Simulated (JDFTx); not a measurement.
Single-point calculation, with input and output: TaHNF₃

- system: TaHNF₃ (6 atoms in the cell)
- method: Kohn-Sham DFT of a periodic cell, BLYP, PseudoDojo-SR-PBE-0.5-standard, no spin polarisation (JDFTx 1.7.0 (patched build))

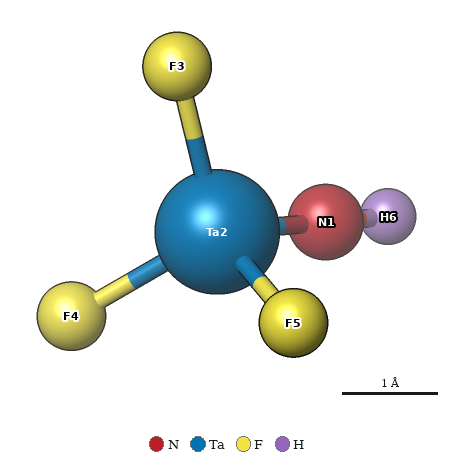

**Figure 1.** The structure as given in the input (ball-and-stick view of the molecule without its box, seen at a tilt; atoms are numbered from 1 in the order of the input). An atom can appear more than once, as a periodic image. Bond lengths as drawn: F–Ta 1.87 Å, H–N 1.01 Å and N–Ta 1.75 Å.

### Input file
```
lattice \
   12.0000000000     0.0000000000     0.0000000000 \
    0.0000000000    12.0000000000     0.0000000000 \
    0.0000000000     0.0000000000    12.0000000000
latt-scale 1.889726124626 1.889726124626 1.889726124626
coords-type Lattice
ion N      0.4319375000     0.5679583300     0.5679666700 1
ion Ta     0.5212458300     0.4904000000     0.4823833300 1
ion F      0.6214708300     0.4125833300     0.5735166700 1
ion F      0.4348625000     0.3909416700     0.3984166700 1
ion F      0.5977208300     0.5892333300     0.3886416700 1
ion H      0.3806958300     0.6125583300     0.6170250000 1

ion-species pseudo/N.upf
ion-species pseudo/Ta.upf
ion-species pseudo/F.upf
ion-species pseudo/H.upf
elec-cutoff 42
elec-ex-corr gga-x-b88 gga-c-lyp
kpoint-folding 1 1 1
elec-n-bands 27
electronic-minimize nIterations 100 energyDiffThreshold 1e-07
coulomb-interaction Isolated
coulomb-truncation-embed 0.501083 0.501750 0.502833
core-overlap-check none
converge-empty-states yes
forces-output-coords Cartesian

dump-name run.$VAR
dump End Ecomponents EigStats BandEigs Kpoints Forces Dipole
```

Hardware: 1 thread of Arm Neoverse V2, 24 GiB of memory available, shared host.

Launch command:
```bash
jdftx -c 1 -i TaHNF3.in -o TaHNF3.out
```

### Output
```
*************** JDFTx 1.7.0 (patched build) ***************

Input parsed successfully to the following command list (including defaults):
[... the input with its defaults ...]

---------- Setting up symmetries ----------

Found 48 point-group symmetries of the bravais lattice
Found 1 space-group symmetries with basis
Applied RMS atom displacement 0 bohrs to make symmetries exact.

---------- Initializing the Grid ----------
R =
[      22.6767            0            0  ]
[            0      22.6767            0  ]
[            0            0      22.6767  ]
unit cell volume = 11661.1
G =
[   0.277077          0          0  ]
[          0   0.277077          0  ]
[          0          0   0.277077  ]
Minimum fftbox size, Smin = [  136  136  136  ]
Chosen fftbox size, S = [  140  140  140  ]

---------- Exchange Correlation functional ----------
Initialized LibXC exchange functional 'Becke 88'
Initialized LibXC correlation functional 'Lee, Yang & Parr'

---------- Setting up pseudopotentials ----------
Width of ionic core gaussian charges (only for fluid interactions / plotting) set to 0

Reading pseudopotential file 'pseudo/N.upf':
  'N' pseudopotential, 'PBE' functional
  Generated using ONCVPSP code by D. R. Hamann
  5 valence electrons, 2 orbitals, 4 projectors, 1001 radial grid points, with lMax = 1
    2S    l: 0   occupation:  2.0   eigenvalue: -0.682907
    2P    l: 1   occupation:  3.0   eigenvalue: -0.260548
  Core radius for overlap checks: 1.31 bohrs.

Reading pseudopotential file 'pseudo/Ta.upf':
  'Ta' pseudopotential, 'PBE' functional
  Generated using ONCVPSP code by D. R. Hamann
  13 valence electrons, 4 orbitals, 8 projectors, 1001 radial grid points, with lMax = 3
    5S    l: 0   occupation:  2.0   eigenvalue: -2.682802
    5P    l: 1   occupation:  6.0   eigenvalue: -1.447891
    5D    l: 2   occupation:  3.0   eigenvalue: -0.131962
    6S    l: 0   occupation:  2.0   eigenvalue: -0.200010
  Core radius for overlap checks: 2.22 bohrs.

Reading pseudopotential file 'pseudo/F.upf':
  'F' pseudopotential, 'PBE' functional
  Generated using ONCVPSP code by D. R. Hamann
  7 valence electrons, 2 orbitals, 5 projectors, 832 radial grid points, with lMax = 2
    2S    l: 0   occupation:  2.0   eigenvalue: -1.098789
    2P    l: 1   occupation:  5.0   eigenvalue: -0.408344
  Core radius for overlap checks: 1.56 bohrs.

Reading pseudopotential file 'pseudo/H.upf':
  'H' pseudopotential, 'PBE' functional
  Generated using ONCVPSP code by D. R. Hamann
  1 valence electrons, 1 orbitals, 3 projectors, 1001 radial grid points, with lMax = 1
    1S    l: 0   occupation:  1.0   eigenvalue: -0.238602
  Core radius for overlap checks: 0.96 bohrs.

Initialized 4 species with 6 total atoms.

Folded 1 k-points by 1x1x1 to 1 k-points.

---------- Setting up k-points, bands, fillings ----------
No reducable k-points.
Computing the number of bands and number of electrons
Calculating initial fillings.
Turning on subspace rotations due to non-scalar fillings.
nElectrons:  40.000000   nBands: 27   nStates: 1

----- Setting up reduced wavefunction bases (one per k-point) -----
average nbasis = 151635.000 , ideal nbasis = 151603.167

---------- Setting up coulomb interaction ----------
Setting up double-sized grid for truncated Coulomb potentials:
R =
[      45.3534            0            0  ]
[            0      45.3534            0  ]
[            0            0      45.3534  ]
unit cell volume = 93289
G =
[   0.138538          0          0  ]
[          0   0.138538          0  ]
[          0          0   0.138538  ]
Chosen fftbox size, S = [  280  280  280  ]
Integer grid location selected as the embedding center:
   Grid: [  70  70  70  ]
   Lattice: [  0.501083  0.50175  0.502833  ]
   Cartesian: [  11.3629  11.378  11.4026  ]
Constructing Wigner-Seitz cell: 6 faces (6 quadrilaterals, 0 hexagons)
Range-separation parameter for embedded mesh potentials due to point charges: 0.507734 bohrs.
Constructing Wigner-Seitz cell: 6 faces (6 quadrilaterals, 0 hexagons)
Gaussian width for range separation: 2.38943 bohrs.
FFT grid for long-range part: [ 280 280 280 ].
Planning fourier transform ... Done.
Computing truncated long-range part in real space ... Done.
Adding short-range part in reciprocal space ... Done.

---------- Allocating electronic variables ----------
Initializing wave functions:  linear combination of atomic orbitals
N pseudo-atom occupations:   s ( 2 )  p ( 3 )
Ta pseudo-atom occupations:   s ( 2 2 )  p ( 6 )  d ( 3 )
F pseudo-atom occupations:   s ( 2 )  p ( 5 )
H pseudo-atom occupations:   s ( 1 )
	FillingsUpdate:  mu: -0.199427548  nElectrons: 40.000000
LCAOMinimize: Iter:   0  Etot: -141.0363429043027281  |grad|_K:  5.093e-02  alpha:  1.000e+00
	FillingsUpdate:  mu: -0.174874161  nElectrons: 40.000000
LCAOMinimize: Iter:   1  Etot: -141.3726765185062106  |grad|_K:  3.363e-02  alpha:  1.713e-01  linmin: -3.944e-01  cgtest:  7.917e-01
LCAOMinimize: Encountered beta<0, resetting CG.
[... 4 lines of inner loops ...]
LCAOMinimize: 	Step failed: resetting search direction.
	FillingsUpdate:  mu: -0.091221920  nElectrons: 40.000000
LCAOMinimize: Iter:   3  Etot: -141.4686751896136343  |grad|_K:  3.020e-02  alpha:  0.000e+00
LCAOMinimize: None of the convergence criteria satisfied after 3 iterations.

-------- Electronic minimization -----------
ElecMinimize: Iter:   0  Etot: -141.468675189613805  |grad|_K:  3.518e-04  alpha:  1.000e+00
	SubspaceRotationAdjust: set factor to 1.16
ElecMinimize: Iter:   1  Etot: -141.706427101505881  |grad|_K:  1.693e-04  alpha:  4.704e-01  linmin:  8.041e-05
	SubspaceRotationAdjust: set factor to 1.4
ElecMinimize: Iter:   2  Etot: -141.763898249236206  |grad|_K:  1.177e-04  alpha:  4.907e-01  linmin: -1.534e-04
	SubspaceRotationAdjust: set factor to 1.6
ElecMinimize: Iter:   3  Etot: -141.786870706793081  |grad|_K:  7.368e-05  alpha:  4.022e-01  linmin: -1.047e-06
	SubspaceRotationAdjust: set factor to 1.76
ElecMinimize: Iter:   4  Etot: -141.796811538280508  |grad|_K:  4.896e-05  alpha:  4.472e-01  linmin:  2.654e-05
	SubspaceRotationAdjust: set factor to 1.94
ElecMinimize: Iter:   5  Etot: -141.800167624414883  |grad|_K:  3.260e-05  alpha:  3.426e-01  linmin:  1.835e-05
	SubspaceRotationAdjust: set factor to 2.18
ElecMinimize: Iter:   6  Etot: -141.801812908242709  |grad|_K:  1.969e-05  alpha:  3.786e-01  linmin:  2.383e-05
	SubspaceRotationAdjust: set factor to 2.46
ElecMinimize: Iter:   7  Etot: -141.802552056848498  |grad|_K:  1.233e-05  alpha:  4.666e-01  linmin:  3.476e-05
	SubspaceRotationAdjust: set factor to 2.72
ElecMinimize: Iter:   8  Etot: -141.802851555669747  |grad|_K:  9.226e-06  alpha:  4.821e-01  linmin:  1.317e-05
	SubspaceRotationAdjust: set factor to 2.94
ElecMinimize: Iter:   9  Etot: -141.802990254570204  |grad|_K:  6.036e-06  alpha:  3.985e-01  linmin:  5.708e-07
	SubspaceRotationAdjust: set factor to 2.88
ElecMinimize: Iter:  10  Etot: -141.803059700212998  |grad|_K:  4.047e-06  alpha:  4.656e-01  linmin:  3.776e-06
	SubspaceRotationAdjust: set factor to 2.32
ElecMinimize: Iter:  11  Etot: -141.803083718015671  |grad|_K:  3.098e-06  alpha:  3.582e-01  linmin:  8.482e-08
	SubspaceRotationAdjust: set factor to 1.6
ElecMinimize: Iter:  12  Etot: -141.803096430922466  |grad|_K:  1.967e-06  alpha:  3.235e-01  linmin: -4.416e-07
	SubspaceRotationAdjust: set factor to 1.52
ElecMinimize: Iter:  13  Etot: -141.803102634180732  |grad|_K:  1.386e-06  alpha:  3.916e-01  linmin: -1.205e-05
	SubspaceRotationAdjust: set factor to 1.69
ElecMinimize: Iter:  14  Etot: -141.803105511010642  |grad|_K:  1.008e-06  alpha:  3.656e-01  linmin: -9.403e-06
	SubspaceRotationAdjust: set factor to 1.76
ElecMinimize: Iter:  15  Etot: -141.803107104785113  |grad|_K:  7.097e-07  alpha:  3.832e-01  linmin: -7.521e-06
	SubspaceRotationAdjust: set factor to 2.05
ElecMinimize: Iter:  16  Etot: -141.803107999085228  |grad|_K:  5.106e-07  alpha:  4.334e-01  linmin: -5.680e-06
	SubspaceRotationAdjust: set factor to 2.07
ElecMinimize: Iter:  17  Etot: -141.803108440406106  |grad|_K:  3.746e-07  alpha:  4.133e-01  linmin: -2.688e-06
	SubspaceRotationAdjust: set factor to 2.3
ElecMinimize: Iter:  18  Etot: -141.803108658742758  |grad|_K:  2.557e-07  alpha:  3.800e-01  linmin: -1.779e-06
	SubspaceRotationAdjust: set factor to 2.49
ElecMinimize: Iter:  19  Etot: -141.803108754664748  |grad|_K:  1.811e-07  alpha:  3.581e-01  linmin: -1.046e-06
	SubspaceRotationAdjust: set factor to 2.3
ElecMinimize: Iter:  20  Etot: -141.803108803967234  |grad|_K:  1.177e-07  alpha:  3.672e-01  linmin: -2.454e-06
ElecMinimize: Converged (|Delta Etot|<1.000000e-07 for 2 iters).
Setting wave functions to eigenvectors of Hamiltonian
Converging empty states (this may take a while): |deigs|: 1.654e-03
WARNING: the partial cores' own exchange and correlation, taken off the total, pulls at atoms by up to 2.4e-03 Eh/a0
   and adds -0.001 GPa to the pressure: cores overlap, or the grid is coarse for them. See exc-core.

# Ionic positions in lattice coordinates:
ion N   0.431937500000000   0.567958330000000   0.567966670000000 1
ion Ta   0.521245830000000   0.490400000000000   0.482383330000000 1
ion F   0.621470830000000   0.412583330000000   0.573516670000000 1
ion F   0.434862500000000   0.390941670000000   0.398416670000000 1
ion F   0.597720830000000   0.589233330000000   0.388641670000000 1
ion H   0.380695830000000   0.612558330000000   0.617025000000000 1

# Forces in Cartesian coordinates:
force N  -0.008464806894105   0.007367386663966   0.008101335020048 1
force Ta   0.006174577469674  -0.005346123457834  -0.005865330691554 1
force F   0.006796360895993  -0.005528003049081   0.006351601841019 1
force F  -0.006233142934166  -0.006988900025956  -0.006026782197385 1
force F   0.003083468345515   0.006826783378509  -0.005227152200068 1
force H  -0.003857074469137   0.003338355984958   0.003701180526185 1

# Energy components:
   Eewald =      148.8843520707922892
       EH =      264.9987267349118270
     Eloc =     -598.2561369434164362
      Enl =       -4.0869277553412529
      Exc =      -34.5281141219142000
 Exc_core =        8.2526667504705582
       KE =       72.9323244605299550
-------------------------------------
     Etot =     -141.8031088039672341

IonicMinimize: Iter:   0  Etot: -141.803108803967234  |grad|_K:  6.036e-03
IonicMinimize: None of the convergence criteria satisfied after 0 iterations.

#--- Lowdin population analysis ---
# oxidation-state N -0.642
# oxidation-state Ta +1.784
# oxidation-state F -0.415 -0.415 -0.415
# oxidation-state H +0.332

Dumping 'run.eigStats' ...
	eMin: -2.729204 at state 0 ( [ +0.000000 +0.000000 +0.000000 ] spin 0 )
	HOMO: -0.259987 at state 0 ( [ +0.000000 +0.000000 +0.000000 ] spin 0 )
	mu  : -0.100000
	LUMO: -0.075158 at state 0 ( [ +0.000000 +0.000000 +0.000000 ] spin 0 )
	eMax: -0.006515 at state 0 ( [ +0.000000 +0.000000 +0.000000 ] spin 0 )
	HOMO-LUMO gap: +0.184828
	Optical gap  : +0.184828 at state 0 ( [ +0.000000 +0.000000 +0.000000 ] spin 0 )
Done!
```

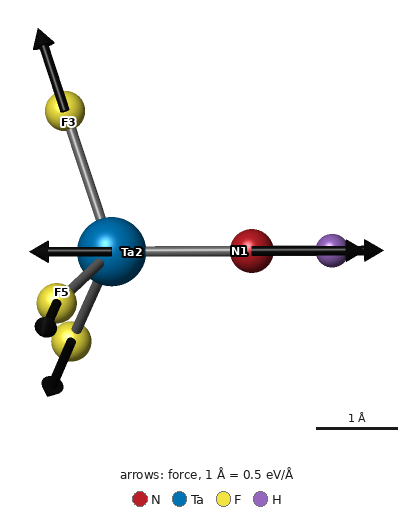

**Figure 2.** Forces on the atoms as black arrows (ball-and-stick view of the molecule without its box, seen at a tilt; atoms are numbered from 1 in the order of the input). The largest act on N1 (0.71 eV/Å); F4 (0.57 eV/Å); F3 (0.56 eV/Å); Ta2 (0.52 eV/Å), among others. The geometry is not a stationary point of this energy.

### Key numbers

```tsv
quantity	value
outcome	converged
electrons treated	40
free energy	−3858.6592 eV
gap on the k-point mesh	5.03 eV
largest force (length of the vector)	0.712 eV/Å
dipole moment	0.59 D
wall time	6.2 min
peak memory	1.3 GiB
```

### Notes

Notes on the run: WARNING: the partial cores' own exchange and correlation, taken off the total, pulls at atoms by up to 2.4e-03 Eh/a0. Points of doubt noted for this run: forces on coarse density grid. Spin–orbit coupling is left out, which matters for Ta.
